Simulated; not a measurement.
# Ho (P6_3/mmc): lattice thermal conductivity

How well does the lattice of Ho conduct heat?

Calculated with an electronic-structure code; DFT PBE, scalar-relativistic, plane waves, norm-conserving pseudopotentials, 4f in core.

## Step 1: The structure

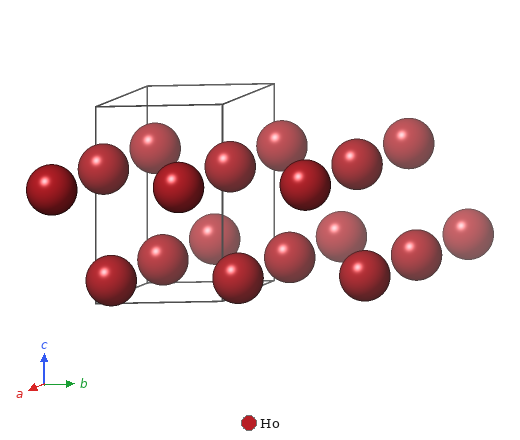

Start, viewed slightly off an axis; holmium red. 3×3×1 cells are drawn.

## Step 2: A first coarse run

Before spending time, one coarse run tells the gap and the pressure of the starting cell.

input.yaml reads:

```yaml
crystal:
  lattice:
    - [3.5773, 0.0, 0.0]
    - [-1.78865, 3.098032677, 0.0]
    - [0.0, 0.0, 5.6158]
  atoms:
    - { symbol: Ho, position: [0.3333333333, 0.6666666667, 0.25] }
    - { symbol: Ho, position: [0.6666666667, 0.3333333333, 0.75] }
kpoints:
  mp_grid: { grid: [6, 6, 4] }
hamiltonian:
  xc: pbe
  pseudopotentials:
    kind: nc
    paw: { Ho: "pseudopotentials/pbe/nc/lanthanide_3plus/Ho.nc.paw" }
scf:
  occupations: { method: gaussian, width: 0.1 }
  lower_state_search: "off"
output:
  forces: true
  stress: true
  eigenvalues: true
```

Command:

```
dft run input.yaml --threads 18 --pin off --max-ram 92160MiB --backend cuda --events-out ev --progress --plain --runs-dir out --max-vram 78GiB
```

Numbers of over 12 decimals in the logs are rounded to 6 here.

Output:

```text
Engine: dft, aarch64-unknown-linux-gnu
Pseudopotentials: kind: nc
Pseudopotential: Ho, nc, valence charge 11, recommended cutoff 680.284656 eV (normal), <dir>
Functional definition: PBE
  parameter kappa = 0.804
  parameter beta = 0.066725
  exchange = pbe_x(kappa = kappa, mu = beta*pi^2/3)
  correlation = pbe_c(beta = beta)
device memory: the entry about to start is reckoned to put 1.0 GiB on a device that reports 178.8 GiB free (of which the cap on the GPU budget leaves the run 78.0 GiB)
GPU FFT provider: cuFFT
GPU libraries: cuBLAS 13.8.1, cuFFT 12.4.0, cuSOLVER 12.3.2
GPU matrix products: emulated (plane waves: as basis.precision tells), large ones in fixed point in workspaces of 1.00 GiB
Crystal: 2 atoms, lattice volume = 62.238 Å³
Basis set: ecut = 680.284656 eV, 2489 PW (Γ), exchange–correlation on 64×64×96 points (8 copies of the dense FFT grid, shifted against one another)
Bands: 15, of which v1, the nominal top of the filled ones, is band 11 counted from 1 (10 counted from 0)
Symmetry: 24 space group operations
Space group: P63/mmc (ITA 194), of the structure as read, at distance tolerance 4.0e-5 Å
k-points: 21 of 144
Non-local potential: Ho, projectors of the file, l = 0: 2, l = 1: 2, l = 2: 2, l = 3: 1
Initial density: superposition of atomic densities (chi_scale 0.1, normalization cell)
Initial wavefunctions: pseudopotential atomic-orbital guess
GPU buffer pool allocated for 49152 grid points (all kernels)
GPU transforms: local potential and band sums: pruned to the plane-wave sphere, on 30×32×48
Functional: x = pbe(κ = 0.804, μ = 0.219515), c = pbe(β = 0.066725)
SCF iter   1: F=—  HF=-2402.813635 eV  |F-HF|=—  |Δ(HF+E_count)|=         —  Δρ=1.28e-2  dr2=1.51e-1  ethr=3.10e-3  ⟨swp⟩=5.1  Hψ=1411  notcnv=0
preconditioner: auto → Kerker (q_TF=auto, 2.294 Å⁻¹)  [metal: Δε(μ)=0.020 eV  Ē_g=2.900 eV  σ=0.100 eV  W_gap=0.11  n_scr=10 (ndim 8)  ℏωp=11.5 eV  f_vac=0.000  D(μ)=4.14/eV (n_scr^D=36)]
SCF iter   2: F=—  HF=-2402.792841 eV  |F-HF|=—  |Δ(HF+E_count)|=   2.08e-2  Δρ=8.55e-3  dr2=6.66e-2  ethr=6.87e-4  ⟨swp⟩=2.0  Hψ=613  notcnv=0
SCF iter   3: F=—  HF=-2402.780671 eV  |F-HF|=—  |Δ(HF+E_count)|=   1.22e-2  Δρ=9.38e-4  dr2=4.40e-4  ethr=3.03e-4  ⟨swp⟩=3.3  Hψ=694  notcnv=0
SCF iter   4: F=—  HF=-2402.780644 eV  |F-HF|=—  |Δ(HF+E_count)|=   2.69e-5  Δρ=1.69e-4  dr2=1.66e-5  ethr=2.00e-6  ⟨swp⟩=2.3  Hψ=513  notcnv=0
SCF iter   5: F=—  HF=-2402.780700 eV  |F-HF|=—  |Δ(HF+E_count)|=   5.67e-5  Δρ=3.46e-5  dr2=5.80e-7  ethr=7.56e-8  ⟨swp⟩=2.2  Hψ=561  notcnv=0
SCF iter   6: F=-2402.780701 eV  HF=-2402.780701 eV  |F-HF|=2.38e-9  |Δ(HF+E_count)|=   1.49e-7  Δρ=6.88e-6  dr2=1.31e-8  ethr=4.55e-10  ⟨swp⟩=7.7  Hψ=2300  notcnv=0
SCF 1 converged in 6 iterations: F = -2402.780701 eV  dr2 = 1.31e-8
SCF converged after 6 iterations
Free energy (F): -2402.780701 eV
Harris-Foulkes:  -2402.780701 eV  (|F-HF|=2.38e-9)
Internal energy: -2402.759354 eV  (E = F + TS)
E sigma→0 (E₀):  -2402.770027 eV
Entropy (-TS):   -0.021346 eV (-10.673 meV/atom)
Fermi energy:    10.267525 eV
--- Per-component energies (eV) ---
  E_band       = -267.897973
  E_kinetic    = 589.779211
  E_local      = -1158.884376  (includes V_loc(G=0)·N_el)
  E_nonlocal   = 28.625091
  E_hartree    = 339.734883
  E_xc         = -602.503723
  E_vxc        = -406.890231  (∫ρ·V_xc dr)
  E_ewald      = -1599.510440
  E_smearing   = -0.021346  (= −TS)
  E_closure    = -0.000000  (closes the sum)
  Σ components = -2402.780701   (vs F -2402.780701, Δ=0.00e0)
--- Forces (eV/Å), atoms counted from 1 ---
  atom   1  Ho    -0.00000000    -0.00000000     0.00000000
  atom   2  Ho    -0.00000000     0.00000000     0.00000000
  max |Σ_I F_I| component: 1.39e-17 eV/Å
--- Stress (GPa, compression-positive) ---
        0.416787      -0.000000       0.000000
       -0.000000       0.416787       0.000000
        0.000000       0.000000      -0.555807
  P = ⅓ Tr σ = 0.0926 GPa (0.926 kbar)
--- Band table (eV; the first three rows and the last of 21) ---
  k-point 0: bands = [... 7 lower, -13.4345, 4.9149, 7.9938, 11.3122, 12.0968, 12.0968, 12.4509, 12.7999]
  k-point 1: bands = [... 7 lower, -13.4936, 5.3637, 7.6460, 10.9960, 11.9332, 11.9332, 12.0270, 12.4584]
  k-point 2: bands = [... 7 lower, -13.5300, 6.5097, 6.5097, 11.2319, 11.2319, 12.0089, 12.0089, 12.0089]
  k-point 20: bands = [... 7 lower, -13.5540, 9.6380, 9.6380, 9.8022, 9.8022, 10.7192, 10.7192, 13.2455]
```

Wall time 0.85 s (1 × NVIDIA GB200 with 18 threads of Arm Neoverse V2, shared host); peak memory 1.1 GiB; 1.1 s of CPU time.

In the SCF lines HF is the Harris–Foulkes energy and dr2 the Hartree energy of the density residual, in eV; the loop may stop once dr2 is under the threshold and the program's other checks hold. Hψ counts applications of the Hamiltonian.

The files freeze the 4f shell of Ho into the core, so its moment is left out.

This step gave:

| Property | Result |
| --- | --- |
| pressure | 0.09259 GPa |
| volume per atom | 31.12 Å³/atom |
| gap on the k-mesh | 0 eV |

The start is under 0.093 GPa at this level and looks like a metal on this mesh.

## Step 3: Finding the static equilibrium

Phonons are second derivatives about a minimum, so cell and atoms are relaxed first, inside the symmetry of the start.

Edit input.yaml of step 2 so:

```diff
@@ -9,3 +9,3 @@
 kpoints:
-  mp_grid: { grid: [6, 6, 4] }
+  mp_grid: { grid: [15, 15, 8] }
 hamiltonian:
@@ -22 +22,6 @@
   eigenvalues: true
+relax:
+  adjacent_minimum: "off"
+  f_tol: 0.005
+  max_steps: 80
+  cell: { stress_tol: 0.05 }
```

Output:

```text
[...]
Crystal: 2 atoms, lattice volume = 62.238 Å³
Basis set: ecut = 680.284656 eV, 2489 PW (Γ), exchange–correlation on 64×64×96 points (8 copies of the dense FFT grid, shifted against one another)
Bands: 15, of which v1, the nominal top of the filled ones, is band 11 counted from 1 (10 counted from 0)
Symmetry: 24 space group operations
[...]
k-points: 135 of 1800
[...]
SCF iter   1: F=—  HF=-2402.801480 eV  |F-HF|=—  |Δ(HF+E_count)|=         —  Δρ=1.27e-2  dr2=1.47e-1  ethr=3.10e-3  ⟨swp⟩=5.2  Hψ=9109  notcnv=0
[...]
SCF iter   2: F=—  HF=-2402.780857 eV  |F-HF|=—  |Δ(HF+E_count)|=   2.06e-2  Δρ=8.45e-3  dr2=6.50e-2  ethr=6.67e-4  ⟨swp⟩=2.1  Hψ=3914  notcnv=0
[...]
SCF iter   6: F=-2402.769473 eV  HF=-2402.769473 eV  |F-HF|=1.68e-9  |Δ(HF+E_count)|=   1.39e-7  Δρ=7.35e-6  dr2=1.60e-8  ethr=4.55e-10  ⟨swp⟩=7.6  Hψ=14127  notcnv=0
SCF 1 converged in 6 iterations: F = -2402.769473 eV  dr2 = 1.60e-8
relax step   1: F+E_penalty+E_count = -2402.76947280 eV  Δ(F+E_penalty+E_count) = +0.000e0 eV  max|allowed force component| = 7.864e-17 eV/Å  Δτ_max = 0.0000 Å  P = -0.112 GPa  Ω = 62.238 Å³  (6 SCF iters, dr2 threshold 1.00e-7 eV, accepted)
[...]
Crystal: 2 atoms, lattice volume = 62.059 Å³
[...]
iter 1 solved again at ethr=1.06e-7 eV; its pass at ethr=3.10e-3 eV (dr2=2.33e-5 eV) is discarded
[...]
SCF iter   3: F=-2402.770547 eV  HF=-2402.770547 eV  |F-HF|=6.63e-9  |Δ(HF+E_count)|=   2.83e-7  Δρ=1.31e-5  dr2=5.94e-8  ethr=9.09e-10  ⟨swp⟩=6.4  Hψ=15305  notcnv=0
SCF 2 converged in 3 iterations: F = -2402.770547 eV  dr2 = 5.94e-8
relax step   2: F+E_penalty+E_count = -2402.77054719 eV  Δ(F+E_penalty+E_count) = -1.074e-3 eV  max|allowed force component| = 3.585e-17 eV/Å  Δτ_max = 0.0000 Å  P = +0.024 GPa  Ω = 62.059 Å³  energy of the carried Pulay correction = +1.364e-5 eV  (3 SCF iters, dr2 threshold 2.00e-7 eV, accepted)
[...]
Crystal: 2 atoms, lattice volume = 62.123 Å³
[...]
SCF iter   3: F=-2402.770600 eV  HF=-2402.770600 eV  |F-HF|=1.41e-9  |Δ(HF+E_count)|=   1.13e-7  Δρ=4.45e-6  dr2=1.01e-8  ethr=8.73e-11  ⟨swp⟩=6.3  Hψ=13989  notcnv=0
SCF 3 converged in 3 iterations: F = -2402.770600 eV  dr2 = 1.01e-8
relax step   3: F+E_penalty+E_count = -2402.77060045 eV  Δ(F+E_penalty+E_count) = -5.326e-5 eV  max|allowed force component| = 6.939e-18 eV/Å  Δτ_max = 0.0000 Å  P = -0.016 GPa  Ω = 62.123 Å³  energy of the carried Pulay correction = +7.961e-6 eV  (3 SCF iters, dr2 threshold 1.92e-8 eV, accepted)
[...]
SCF iter   1: F=—  HF=-2402.770551 eV  |F-HF|=—  |Δ(HF+E_count)|=         —  Δρ=9.36e-6  dr2=1.70e-8  ethr=3.41e-7  ⟨swp⟩=4.1  Hψ=16492  notcnv=0
eigensolver tolerance schedule: the retry pair's looser diagonalisation over-reported the residual by 4407.60 of it (diagonalisation noise at 0.94 of the residual, at the tolerance the schedule requests for it); recorded, not acted on — ethr = c·dr2/N_el stays at c = 1.0e-1
SCF iter   2: F=—  HF=-2402.770599 eV  |F-HF|=—  |Δ(HF+E_count)|=   4.84e-5  Δρ=4.74e-6  dr2=4.59e-9  ethr=7.74e-11  ⟨swp⟩=4.0  Hψ=5480  notcnv=0
[...]
SCF iter   5: F=-2402.770599 eV  HF=-2402.770599 eV  |F-HF|=1.36e-12  |Δ(HF+E_count)|=  1.82e-12  Δρ=8.02e-8  dr2=1.99e-12  ethr=1.00e-12  ⟨swp⟩=8.0  Hψ=13541  notcnv=0
SCF 4 converged in 5 iterations: F = -2402.770599 eV  dr2 = 1.99e-12
relax step   4: F+E_penalty+E_count = -2402.77059917 eV  Δ(F+E_penalty+E_count) = +1.279e-6 eV  max|allowed force component| = 1.388e-17 eV/Å  Δτ_max = 0.0000 Å  P = -0.016 GPa  Ω = 62.123 Å³  stress off target by 1.94e-2 GPa  SCF on the basis re-selected at this cell (its energy is not comparable with the rows above)  (5 SCF iters)
basis re-selected at this cell: Δ(F+E_penalty+E_count) = +1.279e-6 eV, ΔP = -0.000 GPa vs the last step (what re-selecting the basis moved, of the pressure what is left beyond the Pulay correction that the steps carried, after the strain that the cell walked since its last selection, with what the two solves' SCF thresholds leave and, on support functions, any second-order correction that the steps lacked; it is no m [...]
SCF converged after 5 iterations
Free energy (F): -2402.770599 eV
[...]
Internal energy: -2402.754769 eV  (E = F + TS)
E sigma→0 (E₀):  -2402.762684 eV
Entropy (-TS):   -0.015831 eV (-7.915 meV/atom)
Fermi energy:    10.218724 eV
[...]
--- Stress (GPa, compression-positive) ---
       -0.019405       0.000000       0.000000
        0.000000      -0.019405      -0.000000
        0.000000      -0.000000      -0.009296
  P = ⅓ Tr σ = -0.0160 GPa (-0.160 kbar)
--- Band table (eV; the first three rows and the last of 135) ---
  k-point 0: bands = [... 7 lower, -13.3976, 4.9347, 8.0383, 11.4207, 12.1010, 12.1010, 12.5674, 12.8322]
  k-point 1: bands = [... 7 lower, -13.4262, 5.0523, 7.9659, 11.2865, 12.0251, 12.0251, 12.4489, 12.7214]
  k-point 2: bands = [... 7 lower, -13.4644, 5.3927, 7.7026, 11.0730, 11.9184, 11.9184, 12.1289, 12.4670]
  k-point 134: bands = [... 7 lower, -13.5166, 9.6525, 9.6525, 9.8147, 9.8147, 10.7463, 10.7463, 13.3011]
--- Relaxed structure (3 steps of the walk, 3 accepted, 1 SCFs on fresh bases) ---
  F+E_penalty+E_count = -2402.77059917 eV   max|allowed force component| = 1.388e-17 eV/Å   (the final SCF, on the basis selected at the relaxed cell)
  cell:  # Å, volume = 62.1232 Å³
    - [3.589016, 0.0, 0.0]
    - [-1.794508, 3.108179, 0.0]
    - [0.0, 0.0, 5.568943]
  atoms:
    - { symbol: Ho, position: [0.333333, 0.666667, 0.25] }
    - { symbol: Ho, position: [0.666667, 0.333333, 0.750000] }
```

Wall time 7.3 s (1 × NVIDIA GB200 with 18 threads); peak memory 1 GiB.

Relaxation path:

```
step  energy less that of the first step (eV)  largest force component (eV/Å)  pressure (GPa)  volume (Å³)
   1                                   0.0000                          0.0000           -0.11        62.24
   2                                  -0.0011                          0.0000            0.02        62.06
   3                                  -0.0011                          0.0000           -0.02        62.12
  4*                                  -0.0011                          0.0000           -0.02        62.12
```

Relaxation steps marked * repeat the geometry before them on a plane-wave basis chosen anew for their cell, so energy and pressure can jump there.

The run keeps the 24 symmetry operations that it works with, so distortions that break them were not tested.

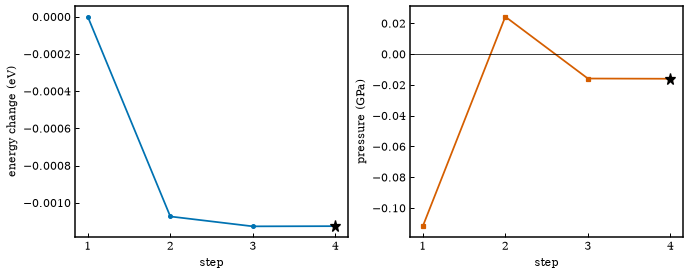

Energy and pressure along the relaxation. Stars mark steps on a basis chosen anew.

```
conventional cell, symmetrised  before  after  change
                         a (Å)   3.577  3.589  +0.3 %
                         b (Å)   3.577  3.589  +0.3 %
                         c (Å)   5.616  5.569  -0.8 %
              volume (Å³/atom)   31.12  31.06  -0.2 %
```

The relaxed structure:

```xyz
2
Lattice="3.5890 0.0000 0.0000 -1.7945 3.1082 0.0000 0.0000 0.0000 5.5689" Properties=species:S:1:pos:R:3 pbc="T T T"
Ho    0.0000    2.0721    1.3922
Ho    1.7945    1.0361    4.1767
```

Numbers from this step:

```yaml
pressure: -0.01604 GPa
volume_per_atom: 31.06 Å³/atom
```

The relaxation ends with a pressure of -0.02 GPa.

## Step 4: Tight relaxation

The relaxation is repeated with tighter thresholds on force and stress, since phonons are sensitive to what is left; a change of mesh or smearing in the input moves the cell too.

input.yaml, the sections that differ from step 3:

```yaml
crystal:
  lattice:
    - [3.5890159161, 0.0, 0.0]
    - [-1.794507958, 3.1081789579, 0.0]
    - [0.0, 0.0, 5.5689428854]
  atoms:
    - { symbol: Ho, position: [0.3333333333, 0.6666666667, 0.25] }
    - { symbol: Ho, position: [0.6666666667, 0.3333333333, 0.75] }
scf:
  occupations: { method: methfessel_paxton, width: 0.2 }
  lower_state_search: "off"
relax:
  adjacent_minimum: "off"
  f_tol: 0.001
  max_steps: 60
  cell: { stress_tol: 0.01 }
# kpoints, hamiltonian, output: as in step 3
```

Output:

```text
[...]
GPU FFT provider: cuFFT
GPU libraries: cuBLAS 13.8.1, cuFFT 12.4.0, cuSOLVER 12.3.2
[...]
Crystal: 2 atoms, lattice volume = 62.123 Å³
Basis set: ecut = 680.284656 eV, 2489 PW (Γ), exchange–correlation on 64×64×96 points (8 copies of the dense FFT grid, shifted against one another)
[...]
k-point 134: bands = [... 7 lower, -13.5059, 9.6608, 9.6608, 9.8234, 9.8234, 10.7558, 10.7558, 13.3114]
--- Relaxed structure (2 steps of the walk, 2 accepted, 1 SCFs on fresh bases) ---
[...]
cell:  # Å, volume = 62.0773 Å³
    - [3.588164, -2.8860717287740804e-11, 0.0]
    - [-1.794082, 3.107442, 0.0]
    - [0.0, 0.0, 5.567464]
  atoms:
    - { symbol: Ho, position: [0.333333, 0.666667, 0.250000] }
    - { symbol: Ho, position: [0.666667, 0.333333, 0.75] }
[key lines of the parts left out:]
SCF converged after 9 iterations
Free energy (F): -2402.761302 eV
Fermi energy:    10.230571 eV
P = ⅓ Tr σ = 0.0021 GPa (0.021 kbar)
```

Run time: 2.3 s. Hardware: 1 × NVIDIA GB200 with 18 threads; peak memory 1.1 GiB; 8.1 s of CPU time.

Little changed from the start: no atom moved by 0.005 Å and no cell edge by 0.1 %.

Numbers from this step:

```yaml
pressure: 0.002091 GPa
volume_per_atom: 31.04 Å³/atom
```

The residual pressure is 0.0021 GPa, small enough for phonons.

## Step 5: A faulty attempt

This input was changed on purpose, to see how the program answers.

input.yaml reads:

```yaml
crystal:
  lattice:
    - [3.5881644755, 0.0, 0.0]
    - [-1.7940822377, 3.1074415887, 0.0]
    - [0.0, 0.0, 5.5674638817]
  atoms:
    - { symbol: Ho, position: [0.3333333333, 0.6666666667, 0.25] }
    - { symbol: Ho, position: [0.6666666667, 0.3333333333, 0.75] }
kpoints:
  mp_grid: { grid: [14, 14, 8] }
hamiltonian:
  xc: pbe
  pseudopotentials:
    kind: nc
    paw: { Ho: "pseudopotentials/pbe/nc/lanthanide_3plus/Ho.nc.paw" }
scf:
  occupations: { method: methfessel_paxton, width: 0.2 }
  lower_state_search: "off"
  max_iter: 60
output:
  eigenvalues: true
phonons:
  supercell: [2, 2, 2]
  dielectric: false
  third_order: { supercell: [2, 2, 2], pair_cutoff: 5.1 }
  lattice_thermal_conductivity:
    qmesh: [11, 11, 5]
    temperatures: [300]
    isotope_mass_variance: [{ species: Ho, variance: 0.0 }]
```

Output:

```text
Error: invalid value for `phonons.third_order.pair_cutoff`: 5.100 Å is not below 3.588 Å, half the shortest translation of the third-order supercell, so a pair of sites would have two images within it; lower pair_cutoff or enlarge phonons.third_order.supercell
```

It took 0.04 s on 18 threads; peak memory 0.053 GiB.

The input was rejected at the start.

The program's message: “Error: invalid value for `phonons.third_order.pair_cutoff`: 5.100 Å is not below 3.588 Å, half the shortest translation of the third-order supercell, so a pair of sites would have two images within it …”

The fault put into the input: a pair cutoff beyond half of the supercell.

[end of part 1 of 4]

[Logs are printed without paths, hosts, clocks, repeated set-up lines and the standing remarks that a program may print on its own settings, such as how far it seeks lower states.]

[Hosts, paths, dates, database ids (printed as entryN), source tags and the programs' standing remarks are cut or masked in the printed files.]

[A step with changed settings may run another functional than the one named; its input shows which.]
